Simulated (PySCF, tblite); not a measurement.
# BeH4NO+, ions with solvent: NMR shifts, interaction energy, infrared bands, spin-spin couplings and core binding energies

Wanted: the NMR shifts, interaction energy, infrared bands, spin-spin couplings and core binding energies for `[Be+2]` with `[OH-]` with `N`.

Programs: tblite 0.8.0 and PySCF 2.14.0. All values are calculated, for the isolated system unless a continuum is named. Atoms count from 0, parts from 1.

## Step 1: Starting point

7 atoms, charge 1, multiplicity 1; geometry: rigid parts in contact. Parts: 1 = atom 0, `[Be+2]`, charge 2; 2 = atoms 1–2, `[OH-]`, charge -1; 3 = atoms 3–6, `N`, charge 0.

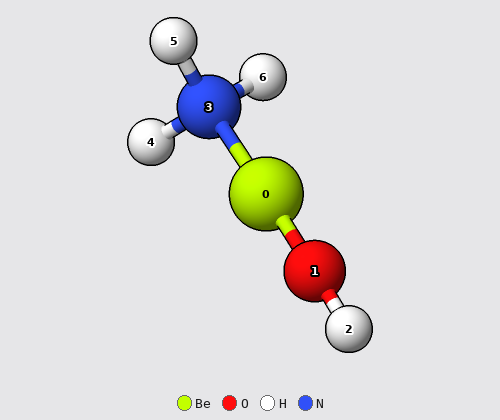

The starting geometry (beryllium green, oxygen red, hydrogen white, nitrogen blue), atoms numbered.

## Step 2: Docking the parts with GFN2-xTB

Job settings and geometry (Å):

```
{"job": {"kind": "dock", "xc": "GFN2-xTB", "basis": "xTB"}, "charge": 1, "multiplicity": 1, "parts": [{"atoms": "0-0", "charge": 2, "multiplicity": 1}, {"atoms": "1-2", "charge": -1, "multiplicity": 1}, {"atoms": "3-6", "charge": 0, "multiplicity": 1}]}
Be     1.145209    -0.595336     0.663960
O      2.130188     0.207385     0.237631
H      2.868885     0.756349    -0.023272
N      0.069465    -1.739613     1.322897
H      0.119551    -1.781934     2.340471
H     -0.918074    -1.592549     1.101369
H      0.275088    -2.688840     1.011887
```

Level: GFN2-xTB search for minima from random contacts, gas phase.

Launch:

```sh
> OMP_NUM_THREADS=1 python cluster_run.py task.json out
```

One launch serves the whole session: the jobs run in the order shown.

What it wrote:

```text
step      E/eV     max force
  0    -254.14418    0.341
  1    -254.14564    0.326
  2    -254.14699    0.177
  3    -254.14947    0.232
  4    -254.15129    0.235
  5    -254.15234    0.111
  6    -254.15266    0.072
  7    -254.15296    0.103
  8    -254.15338    0.138
  9    -254.15387    0.124
 10    -254.15434    0.069
 11    -254.15484    0.074
 12    -254.15550    0.124
 13    -254.15631    0.135
 14    -254.15699    0.093
 15    -254.15752    0.068
 16    -254.15798    0.066
 17    -254.15832    0.083
 18    -254.15862    0.063
 19    -254.15882    0.050
 20    -254.15895    0.040
 21    -254.15906    0.054
 22    -254.15914    0.046
 23    -254.15918    0.019
 24    -254.15920    0.015
 25    -254.15921    0.018
 26    -254.15922    0.017
 27    -254.15923    0.013

distinct minima (kcal/mol above the one taken): 0.00
binding energy -1101.260 kcal/mol
```

Along the way:

```tsv
step	energy from step 0 (eV)	largest force (eV/Å)
0	0.0000	0.3404
1	-0.0015	0.3257
2	-0.0028	0.1769
3	-0.0053	0.2319
4	-0.0071	0.2346
5	-0.0082	0.1118
6	-0.0085	0.0717
7	-0.0088	0.1033
8	-0.0092	0.1375
9	-0.0097	0.1245
10	-0.0102	0.0693
11	-0.0107	0.0735
12	-0.0113	0.1240
13	-0.0121	0.1355
14	-0.0128	0.0926
15	-0.0133	0.0684
16	-0.0138	0.0655
17	-0.0141	0.0828
18	-0.0144	0.0630
19	-0.0146	0.0502
20	-0.0148	0.0399
21	-0.0149	0.0544
22	-0.0150	0.0461
23	-0.0150	0.0194
24	-0.0150	0.0154
25	-0.0150	0.0179
26	-0.0150	0.0167
27	-0.0151	0.0126
```

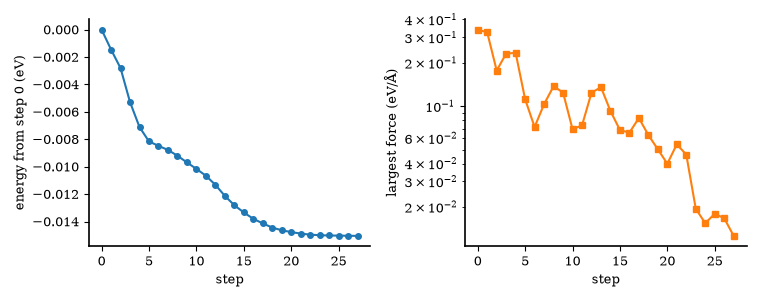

Energy and force, step by step.

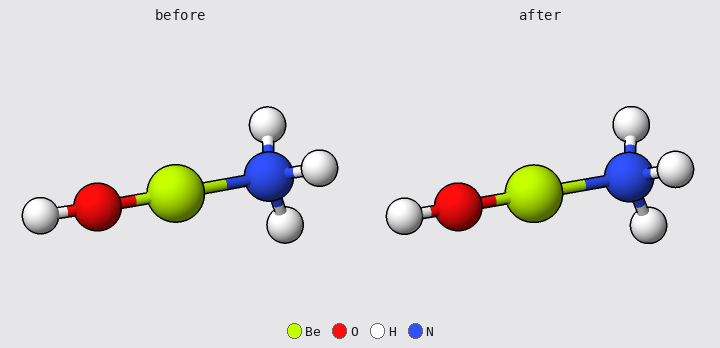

The geometry before (left) and after (right).

Distances of close pairs at the start and the end, largest changes first:

```tsv
bond	before (Å)	after (Å)	change (Å)
Be0–N3	1.703	1.687	-0.016
O1–H2	0.957	0.950	-0.007
Be0–O1	1.340	1.338	-0.002
N3–H4	1.020	1.022	+0.002
N3–H6	1.020	1.022	+0.002
N3–H5	1.023	1.022	-0.001
```

The start already departs from the parts as drawn, at Be0–O1, Be0–N3.

Contacts between the parts in the structure taken on (a selection, picked against the atoms' radii; other short pairs can be missing):

```tsv
atoms	distance (Å)	kind (by distance and angle)	angle (°)
Be0···O1	1.34	bonding distance	–
Be0···N3	1.69	bonding distance	–
Be0···H2	2.29	inside the van der Waals sum	–
Be0···H6	2.29	inside the van der Waals sum	–
Be0···H4	2.29	inside the van der Waals sum	–
```

## Step 3: Optimising the geometry at PBE0-D3(BJ)/def2-SVPD

Job settings and geometry (Å):

```
{"job": {"xc": "PBE0", "basis": "def2-SVPD", "d3": "d3bj", "grid": 2, "kind": "geom", "shake": 0.01}, "charge": 1, "multiplicity": 1, "parts": [{"atoms": "0-0", "charge": 2, "multiplicity": 1}, {"atoms": "1-2", "charge": -1, "multiplicity": 1}, {"atoms": "3-6", "charge": 0, "multiplicity": 1}]}
Be     1.251010    -0.690101     0.734959
O      2.134872     0.190189     0.254999
H      2.765929     0.802593    -0.088202
N      0.119638    -1.747455     1.326646
H      0.073698    -1.803043     2.340218
H     -0.873133    -1.510622     1.052449
H      0.248917    -2.710101     1.011026
```

What it wrote:

```text
step   0  E = -146.70534082  max force = 0.021919
step   1  E = -146.70493267  max force = 0.010247
step   2  E = -146.70572904  max force = 0.006431
step   3  E = -146.70638517  max force = 0.002569
step   4  E = -146.70654471  max force = 0.001177
step   5  E = -146.70665359  max force = 0.001353
step   6  E = -146.70667282  max force = 0.000507
step   7  E = -146.70667719  max force = 0.000478
step   8  E = -146.70668053  max force = 0.000448
optimisation converged
```

It took 28 s on 1 thread of Arm Neoverse N1, shared host; peak memory 0.41 GiB.

Along the way: (the energy doesn't fall at every step)

```tsv
step	energy from step 0 (eV)	largest force component (eV/Å)
0	0.0000	1.1271
1	0.0111	0.5269
2	-0.0106	0.3307
3	-0.0284	0.1321
4	-0.0328	0.0605
5	-0.0357	0.0696
6	-0.0362	0.0261
7	-0.0364	0.0246
8	-0.0365	0.0230
```

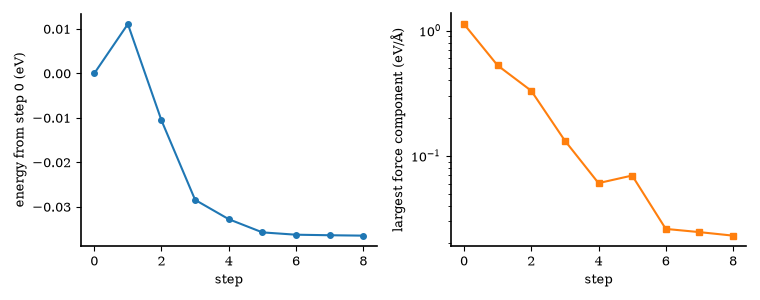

Energy and largest force along the relaxation.

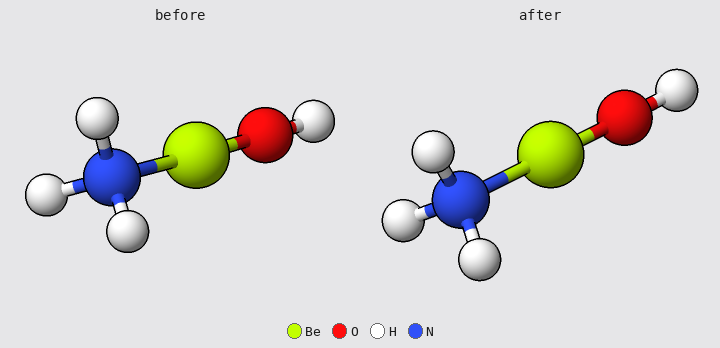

Before and after, at one scale.

Close pairs (by a distance rule), those that changed most:

```tsv
bond	before (Å)	after (Å)	change (Å)
N3–H5	1.057	1.028	-0.029
Be0–O1	1.337	1.356	+0.019
N3–H4	1.016	1.027	+0.011
Be0–N3	1.658	1.647	-0.011
O1–H2	0.944	0.952	+0.008
N3–H6	1.021	1.027	+0.006
```

The final coordinates are the input of the step that follows.

```tsv
at the end point	value
point group (found at 0.08 Å tolerance)	C3v
rotational constants (GHz, main isotopes)	187.6, 5.864, 5.864
```

Contacts at the end point (a selection, picked against the atoms' radii; other short pairs can be missing):

```tsv
atoms	distance (Å)	kind (by distance and angle)	angle (°)
Be0···O1	1.36	bonding distance	–
Be0···N3	1.65	bonding distance	–
Be0···H5	2.26	inside the van der Waals sum	–
Be0···H4	2.26	inside the van der Waals sum	–
Be0···H6	2.26	inside the van der Waals sum	–
```

Against the parts relaxed at this level the binding energy is -608.1 kcal/mol, without counterpoise.

## Step 4: Shielding tensors: PBE0/aug-pcSseg-2

Job settings and geometry (Å):

```
{"job": {"kind": "nmr", "xc": "PBE0", "basis": "aug-pcSseg-2"}, "charge": 1, "multiplicity": 1, "parts": [{"atoms": "0-0", "charge": 2, "multiplicity": 1}, {"atoms": "1-2", "charge": -1, "multiplicity": 1}, {"atoms": "3-6", "charge": 0, "multiplicity": 1}]}
Be     1.103366    -0.604262     0.714725
O      1.759824     0.455707     0.182126
H      2.195162     1.213465    -0.195098
N      0.313174    -1.895472     1.362937
H      0.404524    -1.957588     2.384236
H     -0.697766    -1.880942     1.179561
H      0.643004    -2.799387     1.003471
```

Level: GIAO PBE0/aug-pcSseg-2 NMR shielding, non-relativistic, gas phase.

What it wrote:

```text
coarse grid: 5696 points
cycle   1  E = -146.7541695824  dE =  4.705e-01  |g| = 8.058e-01  |ddm| = 3.409e+00
cycle   2  E = -146.4451321059  dE =  3.090e-01  |g| = 1.476e+00  |ddm| = 2.083e+00
cycle   3  E = -146.8708565837  dE = -4.257e-01  |g| = 1.136e-01  |ddm| = 1.444e+00
cycle   4  E = -146.8734233823  dE = -2.567e-03  |g| = 4.098e-02  |ddm| = 1.899e-01
cycle   5  E = -146.8737210035  dE = -2.976e-04  |g| = 1.277e-02  |ddm| = 1.021e-01
cycle   6  E = -146.8737524585  dE = -3.146e-05  |g| = 1.439e-03  |ddm| = 3.675e-02
cycle   7  E = -146.8737528448  dE = -3.863e-07  |g| = 8.608e-05  |ddm| = 3.557e-03
final grid: 54720 points
cycle   8  E = -146.8706288247  dE = -8.952e-05  |g| = 8.159e-03  |ddm| = 2.270e-01
cycle   9  E = -146.8706182697  dE =  1.056e-05  |g| = 1.115e-02  |ddm| = 3.603e-02
cycle  10  E = -146.8706410318  dE = -2.276e-05  |g| = 1.169e-03  |ddm| = 1.595e-02
cycle  11  E = -146.8706412292  dE = -1.974e-07  |g| = 4.724e-04  |ddm| = 2.215e-03
cycle  12  E = -146.8706412679  dE = -3.870e-08  |g| = 4.332e-05  |ddm| = 6.975e-04
cycle  13  E = -146.8706412682  dE = -3.245e-10  |g| = 5.815e-06  |ddm| = 1.075e-04
converged SCF energy = -146.8706412682

GIAO shielding tensors (ppm)
atom      isotropic    diamagn.    paramagn.     s11        s22        s33       span
  0 Be     106.452     170.259     -63.808     78.591     78.597    162.166     83.575
  1 O      286.515     378.839     -92.325    224.337    224.512    410.695    186.358
  2 H       28.027      26.983       1.044     19.709     19.710     44.664     24.955
  3 N      254.789     310.317     -55.528    243.452    260.414    260.500     17.049
  4 H       28.109      21.095       7.015     21.815     22.692     39.821     18.005
  5 H       28.111      30.659      -2.548     21.816     22.712     39.807     17.991
  6 H       28.108      22.053       6.055     21.814     22.684     39.826     18.012

== part 1 alone, relaxed ==
coarse grid: 1064 points
cycle   1  E = -13.6266226299  dE =  1.007e+00  |g| = 4.807e-02  |ddm| = 1.043e+00
cycle   2  E = -13.6268830799  dE = -2.604e-04  |g| = 4.372e-04  |ddm| = 3.249e-02
cycle   3  E = -13.6268831008  dE = -2.092e-08  |g| = 1.647e-06  |ddm| = 6.485e-04
final grid: 11032 points
cycle   4  E = -13.6278095169  dE = -8.308e-08  |g| = 9.868e-06  |ddm| = 1.004e-03
cycle   5  E = -13.6278095169  dE = -1.004e-11  |g| = 1.276e-07  |ddm| = 1.835e-05
converged SCF energy = -13.6278095169

GIAO shielding tensors (ppm)
atom      isotropic    diamagn.    paramagn.     s11        s22        s33       span
  0 Be     130.386     130.386      -0.000    130.386    130.386    130.386      0.000

== part 2 alone, relaxed ==
coarse grid: 1712 points
cycle   1  E = -75.5180299720  dE =  4.101e-02  |g| = 1.028e+00  |ddm| = 7.456e-01
cycle   2  E = -71.3260141487  dE =  4.192e+00  |g| = 2.940e+00  |ddm| = 7.077e+01
cycle   3  E = -75.6974457769  dE = -4.371e+00  |g| = 4.329e-01  |ddm| = 7.077e+01
cycle   4  E = -75.7498143293  dE = -5.237e-02  |g| = 7.465e-02  |ddm| = 3.510e-01
cycle   5  E = -75.7507660866  dE = -9.518e-04  |g| = 3.178e-02  |ddm| = 8.238e-02
cycle   6  E = -75.7509253085  dE = -1.592e-04  |g| = 1.461e-02  |ddm| = 1.740e-02
cycle   7  E = -75.7509624858  dE = -3.718e-05  |g| = 5.615e-03  |ddm| = 5.838e-03
cycle   8  E = -75.7509688250  dE = -6.339e-06  |g| = 2.693e-04  |ddm| = 3.714e-03
final grid: 16584 points
cycle   9  E = -75.7474457755  dE = -1.230e-05  |g| = 4.106e-03  |ddm| = 1.136e-02
cycle  10  E = -75.7474323510  dE =  1.342e-05  |g| = 9.221e-03  |ddm| = 7.244e-03
cycle  11  E = -75.7474487898  dE = -1.644e-05  |g| = 2.958e-04  |ddm| = 5.361e-03
cycle  12  E = -75.7474488075  dE = -1.767e-08  |g| = 1.558e-05  |ddm| = 1.868e-04
cycle  13  E = -75.7474488076  dE = -8.860e-11  |g| = 6.475e-06  |ddm| = 1.976e-05
converged SCF energy = -75.7474488076

GIAO shielding tensors (ppm)
atom      isotropic    diamagn.    paramagn.     s11        s22        s33       span
  0 O      373.390     393.014     -19.624    354.610    354.610    410.949     56.339
  1 H       36.386      35.402       0.985     30.045     30.045     49.069     19.025

== part 3 alone, relaxed ==
coarse grid: 2928 points
cycle   1  E = -56.4864774617  dE = -9.902e-02  |g| = 3.722e-01  |ddm| = 1.152e+00
cycle   2  E = -56.4591348366  dE =  2.734e-02  |g| = 5.195e-01  |ddm| = 4.887e-01
cycle   3  E = -56.5173111063  dE = -5.818e-02  |g| = 1.711e-02  |ddm| = 2.882e-01
cycle   4  E = -56.5173650905  dE = -5.398e-05  |g| = 3.242e-03  |ddm| = 1.378e-02
cycle   5  E = -56.5173669073  dE = -1.817e-06  |g| = 3.131e-04  |ddm| = 2.693e-03
final grid: 27112 points
cycle   6  E = -56.5172982631  dE = -1.798e-05  |g| = 5.435e-03  |ddm| = 2.039e-02
cycle   7  E = -56.5172929780  dE =  5.285e-06  |g| = 7.490e-03  |ddm| = 6.147e-03
cycle   8  E = -56.5173042928  dE = -1.131e-05  |g| = 1.254e-04  |ddm| = 3.795e-03
cycle   9  E = -56.5173042957  dE = -2.869e-09  |g| = 3.474e-05  |ddm| = 9.136e-05
cycle  10  E = -56.5173042960  dE = -2.896e-10  |g| = 3.456e-06  |ddm| = 4.543e-05
converged SCF energy = -56.5173042960

GIAO shielding tensors (ppm)
atom      isotropic    diamagn.    paramagn.     s11        s22        s33       span
  0 N      260.981     311.773     -50.792    229.843    276.550    276.551     46.708
  1 H       31.431      31.176       0.254     25.793     26.641     41.859     16.066
  2 H       31.431      31.183       0.248     25.793     26.641     41.859     16.066
  3 H       31.431      31.181       0.250     25.793     26.641     41.859     16.066
```

Wall time 27 s (1 thread of Arm Neoverse N1, shared host); peak memory 0.75 GiB.

No reference compound was run at this level, so shieldings alone are listed. Atoms listed in one row are averaged.

```tsv
atoms	environment	σ (ppm)
H2	hydrogen on an oxygen bonded to Be	28.03
H4, H5, H6	hydrogen on a nitrogen bonded to Be	28.11
Be0	Be bonded to N, O	106
O1	oxygen bonded to Be, H	286.5
N3	nitrogen bonded to Be, 3 H	254.8
```

The run also stored atomic charges by several schemes (e):

```tsv
atoms	IAO	Hirshfeld	ESP fit
Be0	1.65	0.59	1.14
O1	-1.27	-0.34	-1.11
N3	-0.84	-0.12	-0.88
```

IAO charges:

```tsv
atom	value (e)
Be0	1.65
O1	-1.27
H2	0.43
N3	-0.84
H4	0.34
H5	0.34
H6	0.34
```

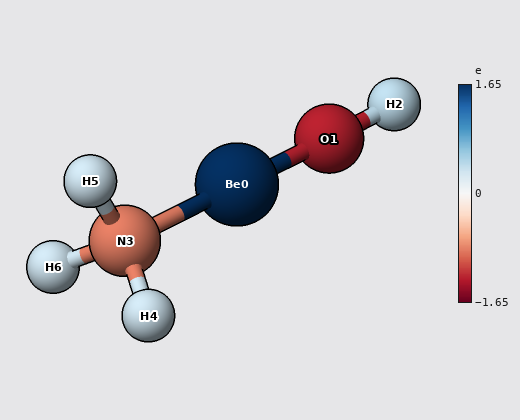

IAO charges, as colours on the atoms.

Mulliken charges and Mayer bond orders break down with diffuse functions, so they are left out here.

With diffuse functions Mulliken charges and Mayer bond orders lose their meaning; the other schemes are steadier.

Against the parts alone, each relaxed by itself:

```tsv
atom	σ alone (ppm)	σ in the cluster	shift on binding (ppm)
O1	373.39	286.51	+86.88
Be0	130.39	106.45	+23.93
N3	260.98	254.79	+6.19
H2	36.39	28.03	+8.36
H6	31.43	28.11	+3.32
H4	31.43	28.11	+3.32
H5	31.43	28.11	+3.32
```

[end of part 1 of 4]
